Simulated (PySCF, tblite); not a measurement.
# C₄H₇OP: changes of charge

Wanted: changes of charge for C₄H₇OP (`O=[PH]1CC=CC1`).

Computed with tblite 0.8.0 and PySCF 2.14.0 and routines of our own; the level stands in each step. Atoms count from 0.

## 1. The starting structure

13 atoms, charge 0, multiplicity 1; geometry from: start built from the parent or by distance geometry.

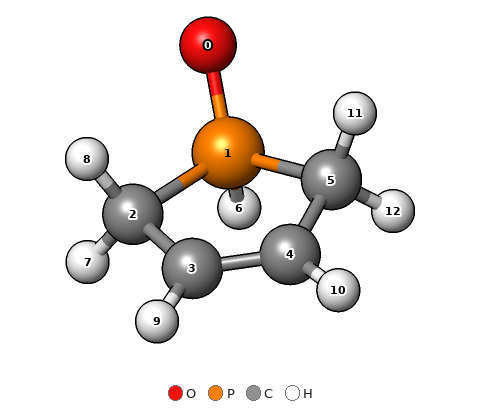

The starting geometry (oxygen red, phosphorus orange, carbon grey, hydrogen white).

## 2. Geometry optimisation with GFN2-xTB

Job settings and geometry (Å):

```
{"job": {"kind": "relax", "xc": "GFN2-xTB", "basis": "xTB"}, "charge": 0, "multiplicity": 1}
O     -0.258500     2.437700    -0.553100
P     -0.219900     1.268200     0.364600
C      1.339900     0.302900     0.089300
C      0.837200    -1.072900    -0.156800
C     -0.484100    -1.269700    -0.258100
C     -1.358800    -0.051800    -0.192000
H     -0.376000     1.468200     1.763300
H      1.983800     0.385500     0.967300
H      1.858700     0.677600    -0.796800
H      1.535900    -1.910700    -0.202200
H     -0.925000    -2.244700    -0.462900
H     -1.779600     0.188700    -1.161000
H     -2.162100    -0.178100     0.562900
```

The run is started by

```sh
$ OMP_NUM_THREADS=1 python redox_run.py task.json out
```

This one command runs all jobs of the session in turn.

Log:

```text
step      E/eV     max force
  0    -509.77485    2.267
  1    -509.85158    1.632
  2    -509.89485    0.700
  3    -509.93039    0.607
  4    -509.95642    0.603
  5    -509.96329    0.229
  6    -509.96627    0.128
  7    -509.96784    0.203
  8    -509.96916    0.096
  9    -509.97018    0.076
 10    -509.97120    0.100
 11    -509.97197    0.107
 12    -509.97263    0.068
 13    -509.97300    0.056
 14    -509.97318    0.049
 15    -509.97332    0.045
 16    -509.97352    0.046
 17    -509.97380    0.057
 18    -509.97406    0.049
 19    -509.97421    0.029
 20    -509.97427    0.020
 21    -509.97432    0.020
 22    -509.97434    0.017
 23    -509.97436    0.010
 24    -509.97438    0.011
 25    -509.97440    0.019
 26    -509.97445    0.034
 27    -509.97453    0.043
 28    -509.97463    0.040
 29    -509.97475    0.034
 30    -509.97490    0.037
 31    -509.97513    0.055
 32    -509.97550    0.087
 33    -509.97612    0.103
 34    -509.97699    0.103
 35    -509.97810    0.104
 36    -509.97946    0.106
 37    -509.98061    0.123
 38    -509.98074    0.172
 39    -509.98207    0.073
 40    -509.98268    0.074
 41    -509.98375    0.084
 42    -509.98451    0.081
 43    -509.98512    0.048
 44    -509.98531    0.039
 45    -509.98539    0.027
 46    -509.98547    0.021
 47    -509.98559    0.016
 48    -509.98562    0.011
 49    -509.98565    0.017
 50    -509.98566    0.010
 51    -509.98568    0.012
 52    -509.98570    0.008
```

Along the way: (not every step is listed)

| step | energy from step 0 (eV) | largest force (eV/Å) |
| --- | --- | --- |
| 0 | 0.0000 | 2.2671 |
| 1 | -0.0767 | 1.6323 |
| 2 | -0.1200 | 0.6995 |
| 3 | -0.1555 | 0.6071 |
| 4 | -0.1816 | 0.6029 |
| 5 | -0.1884 | 0.2294 |
| 6 | -0.1914 | 0.1278 |
| 7 | -0.1930 | 0.2028 |
| 8 | -0.1943 | 0.0964 |
| 11 | -0.1971 | 0.1071 |
| 14 | -0.1983 | 0.0490 |
| 17 | -0.1989 | 0.0575 |
| 20 | -0.1994 | 0.0197 |
| 23 | -0.1995 | 0.0102 |
| 26 | -0.1996 | 0.0341 |
| 29 | -0.1999 | 0.0336 |
| 32 | -0.2006 | 0.0865 |
| 35 | -0.2032 | 0.1036 |
| 38 | -0.2059 | 0.1717 |
| 41 | -0.2089 | 0.0835 |
| 44 | -0.2105 | 0.0386 |
| 47 | -0.2107 | 0.0159 |
| 48 | -0.2108 | 0.0114 |
| 49 | -0.2108 | 0.0166 |
| 50 | -0.2108 | 0.0104 |
| 51 | -0.2108 | 0.0122 |
| 52 | -0.2108 | 0.0081 |

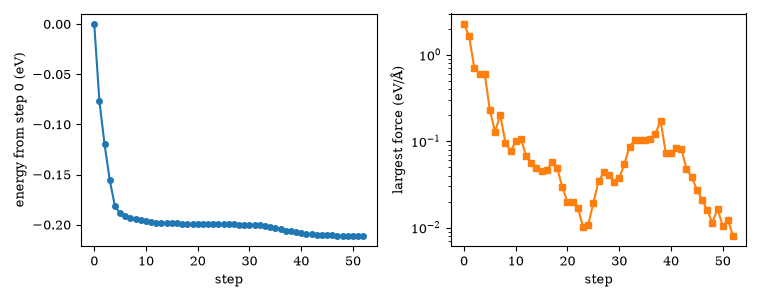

Energy and force, step by step.

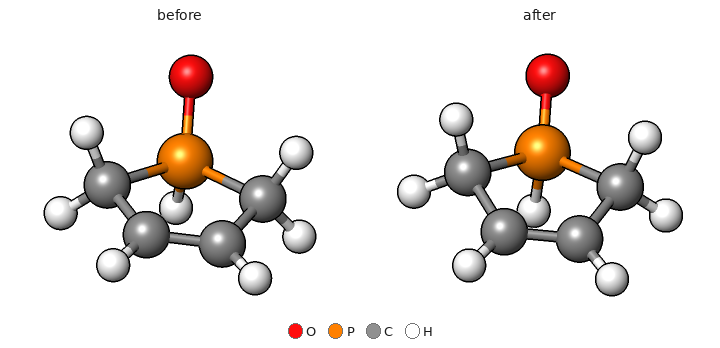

The geometry before (left) and after (right).

Close pairs (by a distance rule), those that changed most:

| bond | before (Å) | after (Å) | change (Å) |
| --- | --- | --- | --- |
| P1–H6 | 1.422 | 1.397 | -0.025 |
| O0–P1 | 1.487 | 1.463 | -0.024 |
| C5–H12 | 1.110 | 1.091 | -0.019 |
| P1–C2 | 1.855 | 1.838 | -0.017 |
| C3–C4 | 1.340 | 1.324 | -0.016 |
| C3–H9 | 1.092 | 1.079 | -0.013 |
| C5–H11 | 1.083 | 1.096 | +0.012 |
| C2–C3 | 1.485 | 1.497 | +0.012 |

The end geometry stands in the next job.

## 3. Vibrational analysis with GFN2-xTB

Job settings and geometry (Å):

```
{"job": {"kind": "ir", "xc": "GFN2-xTB", "basis": "xTB"}, "charge": 0, "multiplicity": 1}
O     -0.334679     2.628245    -0.166863
P     -0.206569     1.270039     0.361031
C      1.319402     0.313202    -0.006245
C      0.821426    -1.098226    -0.045076
C     -0.484918    -1.272598    -0.173203
C     -1.329945    -0.040459    -0.270631
H     -0.334754     1.178300     1.748632
H      2.113194     0.463610     0.726672
H      1.697752     0.635958    -0.982437
H      1.527420    -1.911154     0.018213
H     -0.953887    -2.242574    -0.222700
H     -1.579735     0.195065    -1.310988
H     -2.263485    -0.118437     0.288141
```

Log:

```text
mode    cm-1     km/mol
  1      83.4      8.02
  2     287.4     15.02
  3     307.6     10.13
  4     376.0      0.35
  5     422.0      1.66
  6     641.8      9.06
  7     688.7     11.24
  8     692.1     56.70
  9     735.3      4.79
 10     825.8     30.19
 11     834.8     31.20
 12     888.7      9.18
 13     900.2     34.71
 14     950.9     21.20
 15     988.1      2.94
 16    1006.2     10.39
 17    1060.8      6.10
 18    1068.2      9.90
 19    1120.3      2.48
 20    1201.8      1.17
 21    1205.6      1.34
 22    1296.5    346.01
 23    1303.6      6.37
 24    1416.2      0.34
 25    1417.4     14.16
 26    1694.0     11.75
 27    2265.3    239.91
 28    2917.7      1.71
 29    2919.3     18.15
 30    2973.4      8.48
 31    2976.1     15.70
 32    3089.4     10.52
 33    3104.1     50.29
ZPE 261.137  H(298)-E 279.529  G(298)-E 183.178 kJ/mol  S 323.16 J/(mol K)
```

Which atoms move in the most intense modes:

| cm⁻¹ | km/mol | atoms |
| --- | --- | --- |
| 692 | 56.7 | H10 23 %, H9 22 %, P1 10 % |
| 826 | 30.2 | C5 22 %, C2 22 %, P1 17 % |
| 835 | 31.2 | H8 14 %, H11 13 %, P1 13 % |
| 900 | 34.7 | H6 43 % |
| 951 | 21.2 | H6 79 % |
| 1296 | 346.0 | O0 55 %, P1 37 % |
| 2265 | 239.9 | H6 97 % |
| 3104 | 50.3 | H10 47 %, H9 45 % |

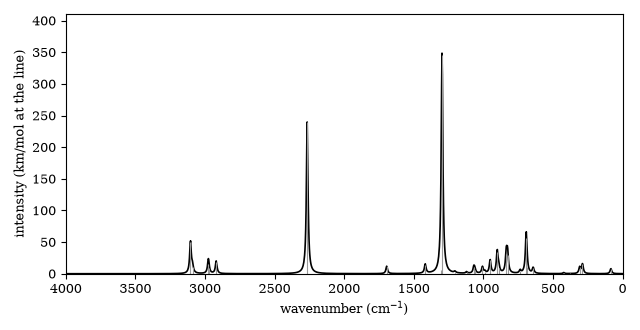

The infrared spectrum from these modes, unscaled. Lines are broadened to a width of 14 cm⁻¹ (Lorentzian).

## 4. Optimising the geometry at PBE0-D3(BJ)/ma-def2-SVP

Settings changed since step 3:

```diff
@@ -1,2 +1,2 @@
-{"job": {"kind": "ir", "xc": "GFN2-xTB", "basis": "xTB"}, "charge": 0, "multiplicity": 1}
+{"job": {"xc": "PBE0", "basis": "ma-def2-SVP", "d3": "d3bj", "grid": 1, "kind": "geom"}, "charge": 0, "multiplicity": 1}
 O     -0.334679     2.628245    -0.166863
```

Log:

```text
step   0  E = -572.55411215  max force = 0.043492
step   1  E = -572.55740777  max force = 0.003263
step   2  E = -572.55746199  max force = 0.000644
step   3  E = -572.55747988  max force = 0.001165
step   4  E = -572.55747603  max force = 0.001707
step   5  E = -572.55750628  max force = 0.000759
step   6  E = -572.55751545  max force = 0.000340
optimisation converged
```

Run time: 2 min. Hardware: 1 thread of Intel Xeon at 2.50GHz, shared host; peak memory 0.63 GiB.

Relaxation path:

| step | energy from step 0 (eV) | largest force component (eV/Å) |
| --- | --- | --- |
| 0 | 0.0000 | 2.2364 |
| 1 | -0.0897 | 0.1678 |
| 2 | -0.0912 | 0.0331 |
| 3 | -0.0916 | 0.0599 |
| 4 | -0.0915 | 0.0878 |
| 5 | -0.0924 | 0.0390 |
| 6 | -0.0926 | 0.0175 |

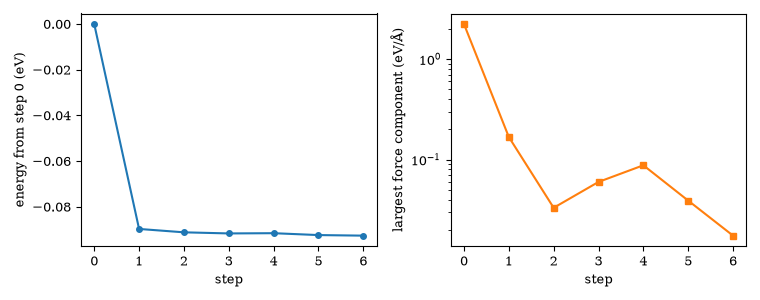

Energy and force, step by step.

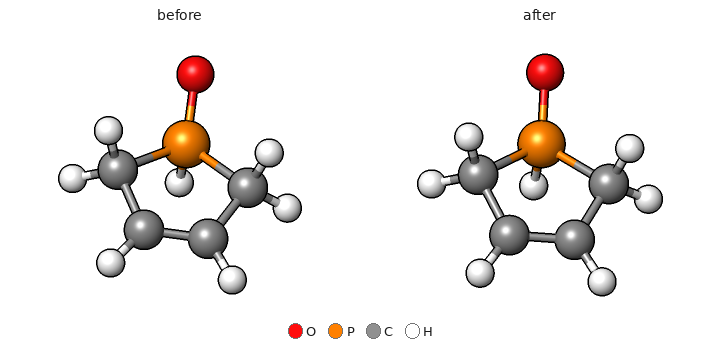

Before and after, at one scale.

Distances of close pairs at the start and the end, largest changes first:

| bond | before (Å) | after (Å) | change (Å) |
| --- | --- | --- | --- |
| O0–P1 | 1.463 | 1.498 | +0.035 |
| P1–H6 | 1.397 | 1.427 | +0.031 |
| C3–C4 | 1.324 | 1.343 | +0.019 |
| C3–H9 | 1.079 | 1.094 | +0.015 |
| C4–H10 | 1.079 | 1.094 | +0.015 |
| C5–H12 | 1.091 | 1.101 | +0.010 |
| C2–H7 | 1.091 | 1.101 | +0.010 |
| C5–H11 | 1.096 | 1.105 | +0.009 |

The next job starts from the end point, and lists it.

| at the end point | value |
| --- | --- |
| point group (found at 0.08 Å tolerance) | Cs |
| rotational constants (GHz, main isotopes) | 6.033, 2.600, 1.968 |
| dipole moment (D) | 4.49 |

## 5. Single point (C4H7OP): PBE0-D3(BJ)/ma-def2-TZVP

Geometry: PBE0-D3(BJ)/ma-def2-SVP.

Job settings and geometry (Å):

```
{"job": {"kind": "sp", "xc": "PBE0", "basis": "ma-def2-TZVP", "d3": "d3bj", "grid": 2}, "charge": 0, "multiplicity": 1}
O     -0.105160     2.697144    -0.151438
P     -0.084410     1.281287     0.336142
C      1.347356     0.196539    -0.054563
C      0.726667    -1.170805    -0.029846
C     -0.610553    -1.228912    -0.140145
C     -1.334110     0.080154    -0.276172
H     -0.194952     1.128669     1.750950
H      2.173081     0.327267     0.661256
H      1.730118     0.474747    -1.052855
H      1.343768    -2.067624     0.076718
H     -1.157151    -2.176283    -0.129538
H     -1.570548     0.331149    -1.325756
H     -2.274320     0.134366     0.293369
```

Log:

```text
coarse grid: 11400 points
cycle   1  E = -572.7808832722  dE =  9.495e-01  |g| = 9.182e-01  |ddm| = 2.805e+00
cycle   2  E = -572.0150527634  dE =  7.658e-01  |g| = 2.095e+00  |ddm| = 3.746e+00
cycle   3  E = -572.9378443455  dE = -9.228e-01  |g| = 2.196e-01  |ddm| = 3.304e+00
cycle   4  E = -572.9473026424  dE = -9.458e-03  |g| = 1.066e-01  |ddm| = 2.930e-01
cycle   5  E = -572.9501127596  dE = -2.810e-03  |g| = 1.077e-02  |ddm| = 1.158e-01
cycle   6  E = -572.9501389924  dE = -2.623e-05  |g| = 2.868e-03  |ddm| = 2.438e-02
cycle   7  E = -572.9501409961  dE = -2.004e-06  |g| = 6.443e-04  |ddm| = 6.737e-03
final grid: 105576 points
cycle   8  E = -572.9412042188  dE = -4.211e-05  |g| = 9.469e-03  |ddm| = 9.910e-02
cycle   9  E = -572.9411715048  dE =  3.271e-05  |g| = 1.570e-02  |ddm| = 1.924e-02
cycle  10  E = -572.9412218783  dE = -5.037e-05  |g| = 2.750e-03  |ddm| = 1.356e-02
cycle  11  E = -572.9412232450  dE = -1.367e-06  |g| = 2.940e-04  |ddm| = 2.106e-03
cycle  12  E = -572.9412232666  dE = -2.161e-08  |g| = 8.435e-05  |ddm| = 5.377e-04
cycle  13  E = -572.9412232682  dE = -1.561e-09  |g| = 2.326e-05  |ddm| = 1.446e-04
converged SCF energy = -572.9412232682
```

It took 56 s on 1 thread of Intel Xeon at 2.50GHz, shared host; peak memory 0.74 GiB.

Orbitals, density, ELF and potential are computed afterwards from the orbital file.

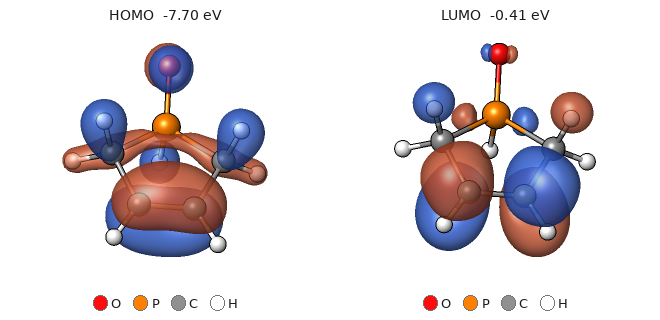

PBE0/ma-def2-TZVP orbitals near the gap, drawn at the value that encloses 70 % of each; the two colours are the two signs.

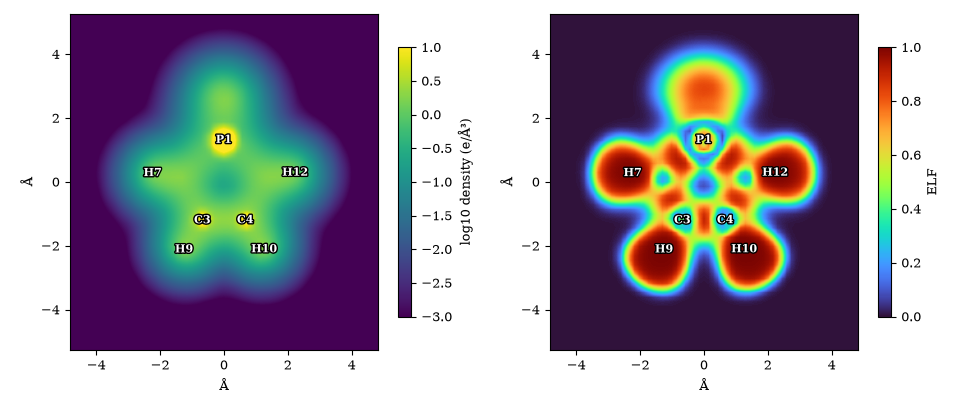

Density (left) and ELF (right) in a plane through or near 7 of the atoms.

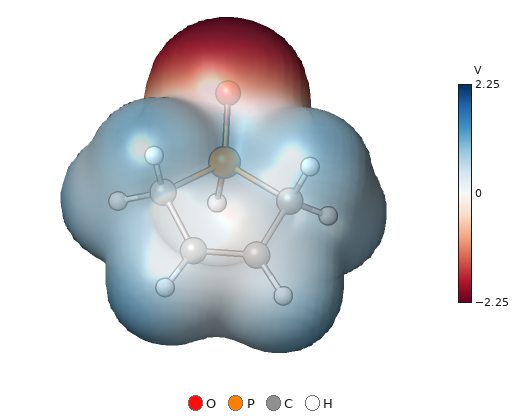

Electrostatic potential on the surface of density 0.002 e/bohr³; red is low, blue high. It runs from -2.25 V near O0 to 1.21 V near H10.

## 6. Single point (C4H7OP+ (doublet)): PBE0-D3(BJ)/ma-def2-TZVP

Geometry: PBE0-D3(BJ)/ma-def2-SVP, that of another charge or spin state.

Settings changed since step 5:

```diff
@@ -1,2 +1,2 @@
-{"job": {"kind": "sp", "xc": "PBE0", "basis": "ma-def2-TZVP", "d3": "d3bj", "grid": 2}, "charge": 0, "multiplicity": 1}
+{"job": {"kind": "sp", "xc": "PBE0", "basis": "ma-def2-TZVP", "d3": "d3bj", "grid": 2}, "charge": 1, "multiplicity": 2}
 O     -0.105160     2.697144    -0.151438
```

Log:

```text
final grid: 105576 points
cycle   1  E = -572.5871980713  dE =  2.172e-08  |g| = 2.139e-04  |ddm| = 2.198e-04
cycle   2  E = -572.5871975768  dE =  4.944e-07  |g| = 1.033e-03  |ddm| = 9.980e-04
cycle   3  E = -572.5871980956  dE = -5.188e-07  |g| = 4.842e-05  |ddm| = 7.853e-04
cycle   4  E = -572.5871980962  dE = -6.519e-10  |g| = 3.765e-05  |ddm| = 2.567e-05
converged SCF energy = -572.5871980962
```

Wall time 6.1 min (1 thread of Intel Xeon at 2.50GHz, shared host); peak memory 0.77 GiB.

## 7. Relaxing the molecule with GFN2-xTB

This step treats C4H7OP+ (doublet), labelled `O=[PH]1C[CH][CH+]C1` (the label fixes atoms and charge, not where charge and spin sit).

Job settings and geometry (Å):

```
{"job": {"kind": "relax", "xc": "GFN2-xTB", "basis": "xTB"}, "charge": 1, "multiplicity": 2}
O     -0.088900     2.691000    -0.156700
P     -0.095100     1.289900     0.313100
C      1.364800     0.188900    -0.051400
C      0.724200    -1.156200    -0.050400
C     -0.613800    -1.232800    -0.128800
C     -1.345100     0.078400    -0.285000
H     -0.194500     1.134500     1.739900
H      2.184500     0.336300     0.666300
H      1.739100     0.467900    -1.054100
H      1.334400    -2.070300     0.082000
H     -1.164100    -2.180300    -0.136400
H     -1.579000     0.324400    -1.325900
H     -2.285500     0.136700     0.310000
```

Log:

```text
step      E/eV     max force
  0    -495.84057    1.575
  1    -495.91589    1.134
  2    -495.94386    0.439
  3    -495.96396    0.302
  4    -495.97348    0.365
  5    -495.98034    0.245
  6    -495.98628    0.212
  7    -495.99363    0.326
  8    -495.99995    0.310
  9    -496.00334    0.152
 10    -496.00498    0.131
 11    -496.00685    0.149
 12    -496.00996    0.227
 13    -496.01399    0.216
 14    -496.01758    0.174
 15    -496.02113    0.178
 16    -496.02699    0.317
 17    -496.03306    0.355
 18    -496.03826    0.217
 19    -496.04122    0.192
 20    -496.04396    0.181
 21    -496.04770    0.297
 22    -496.05268    0.334
 23    -496.05693    0.247
 24    -496.05936    0.122
 25    -496.06065    0.125
 26    -496.06171    0.149
 27    -496.06301    0.143
 28    -496.06426    0.130
 29    -496.06498    0.118
 30    -496.06570    0.093
 31    -496.06621    0.068
 32    -496.06660    0.056
 33    -496.06690    0.052
 34    -496.06714    0.040
 35    -496.06730    0.028
 36    -496.06740    0.026
 37    -496.06750    0.033
 38    -496.06761    0.036
 39    -496.06770    0.024
 40    -496.06777    0.017
 41    -496.06782    0.018
 42    -496.06787    0.022
 43    -496.06795    0.030
 44    -496.06805    0.034
 45    -496.06815    0.026
 46    -496.06826    0.030
 47    -496.06838    0.032
 48    -496.06852    0.039
 49    -496.06866    0.041
 50    -496.06881    0.031
 51    -496.06898    0.040
 52    -496.06916    0.032
 53    -496.06931    0.034
 54    -496.06943    0.030
 55    -496.06953    0.031
 56    -496.06966    0.036
 57    -496.06979    0.029
 58    -496.06989    0.026
 59    -496.06995    0.020
 60    -496.06999    0.016
 61    -496.07004    0.021
 62    -496.07009    0.020
 63    -496.07013    0.013
 64    -496.07014    0.006
```

Along the way: (not every step is listed)

| step | energy from step 0 (eV) | largest force (eV/Å) |
| --- | --- | --- |
| 0 | 0.0000 | 1.5755 |
| 1 | -0.0753 | 1.1339 |
| 2 | -0.1033 | 0.4385 |
| 3 | -0.1234 | 0.3017 |
| 4 | -0.1329 | 0.3650 |
| 5 | -0.1398 | 0.2452 |
| 6 | -0.1457 | 0.2120 |
| 7 | -0.1531 | 0.3256 |
| 8 | -0.1594 | 0.3101 |
| 13 | -0.1734 | 0.2162 |
| 18 | -0.1977 | 0.2168 |
| 23 | -0.2164 | 0.2473 |
| 28 | -0.2237 | 0.1304 |
| 33 | -0.2263 | 0.0521 |
| 38 | -0.2270 | 0.0356 |
| 43 | -0.2274 | 0.0297 |
| 48 | -0.2279 | 0.0389 |
| 53 | -0.2287 | 0.0341 |
| 58 | -0.2293 | 0.0262 |
| 59 | -0.2294 | 0.0197 |
| 60 | -0.2294 | 0.0164 |
| 61 | -0.2295 | 0.0206 |
| 62 | -0.2295 | 0.0203 |
| 63 | -0.2296 | 0.0135 |
| 64 | -0.2296 | 0.0064 |

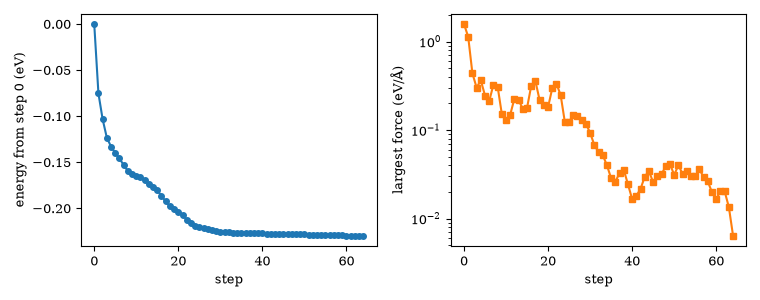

Energy and force, step by step.

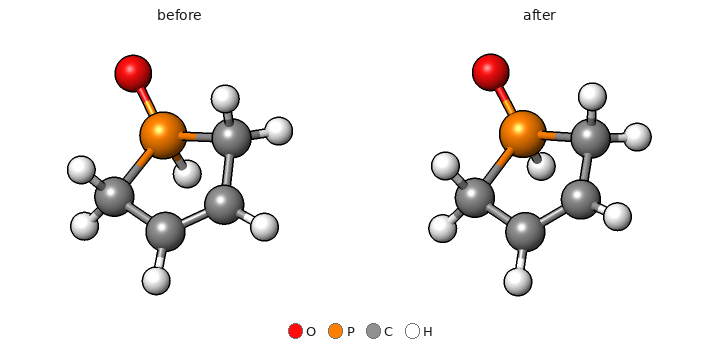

Before and after, at one scale.

Close pairs (by a distance rule), those that changed most:

| bond | before (Å) | after (Å) | change (Å) |
| --- | --- | --- | --- |
| P1–H6 | 1.439 | 1.390 | -0.049 |
| P1–C2 | 1.865 | 1.905 | +0.041 |
| C4–C5 | 1.509 | 1.472 | -0.038 |
| C2–C3 | 1.490 | 1.459 | -0.031 |
| O0–P1 | 1.478 | 1.452 | -0.026 |
| C3–H9 | 1.107 | 1.083 | -0.024 |
| C5–H12 | 1.114 | 1.099 | -0.016 |
| C4–H10 | 1.096 | 1.082 | -0.014 |

The end geometry stands in the next job.

## 8. Harmonic vibrations with GFN2-xTB

Job settings and geometry (Å):

```
{"job": {"kind": "ir", "xc": "GFN2-xTB", "basis": "xTB"}, "charge": 1, "multiplicity": 2}
O     -0.051941     2.615742    -0.279805
P     -0.100590     1.313370     0.359965
C      1.364035     0.149560    -0.000376
C      0.728742    -1.163402     0.009549
C     -0.598862    -1.215922    -0.263409
C     -1.323366     0.064889    -0.245419
H     -0.151504     1.333877     1.749048
H      2.239715     0.241476     0.642301
H      1.627225     0.499076    -1.008281
H      1.311638    -2.043089     0.252451
H     -1.127231    -2.137850    -0.464838
H     -1.731075     0.311852    -1.237024
H     -2.205778     0.039091     0.408504
```

Log:

```text
mode    cm-1     km/mol
  1      95.7      9.99
  2     258.4     18.93
  3     291.7      6.88
  4     342.4     10.61
  5     400.4      3.34
  6     568.5     21.80
  7     604.9      2.85
  8     643.9     45.46
  9     695.1     72.51
 10     731.0      4.14
 11     760.1     20.77
 12     795.8     11.64
 13     854.6     11.59
 14     875.3      2.36
 15     944.9      8.55
 16     971.8      1.15
 17     992.0     36.18
 18    1027.6     18.61
 19    1087.2     10.18
 20    1132.3     20.52
 21    1191.2     16.52
 22    1266.6      6.29
 23    1279.1     87.62
 24    1305.9    128.69
 25    1347.5     44.16
 26    1470.5    107.25
 27    2288.4     38.39
 28    2861.5     30.38
 29    2873.0     53.71
 30    2903.6     58.75
 31    2997.1     12.99
 32    3048.5     40.52
 33    3071.3     45.96
ZPE 251.083  H(298)-E 270.406  G(298)-E 170.855 kJ/mol  S 333.90 J/(mol K)
```

Which atoms move in the most intense modes:

| cm⁻¹ | km/mol | atoms |
| --- | --- | --- |
| 644 | 45.5 | P1 15 %, C5 15 % |
| 695 | 72.5 | H10 25 %, C5 18 % |
| 1279 | 87.6 | O0 50 %, P1 27 % |
| 1306 | 128.7 | H11 37 %, H12 33 %, O0 13 % |
| 1470 | 107.2 | C4 45 %, C3 43 % |
| 2873 | 53.7 | H8 93 % |
| 2904 | 58.8 | H12 59 %, H11 36 % |
| 3071 | 46.0 | H10 86 % |

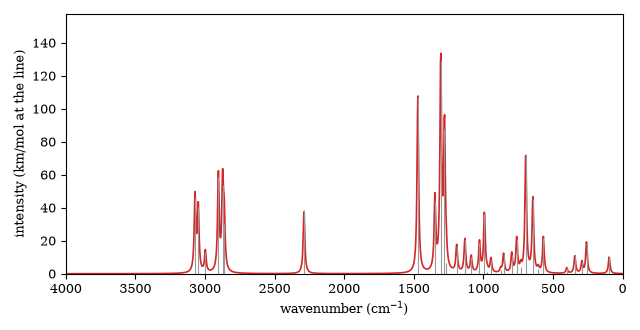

The infrared spectrum from these modes, unscaled. Lines are broadened to a width of 14 cm⁻¹ (Lorentzian).

(Part 1 of 3 ends here.)
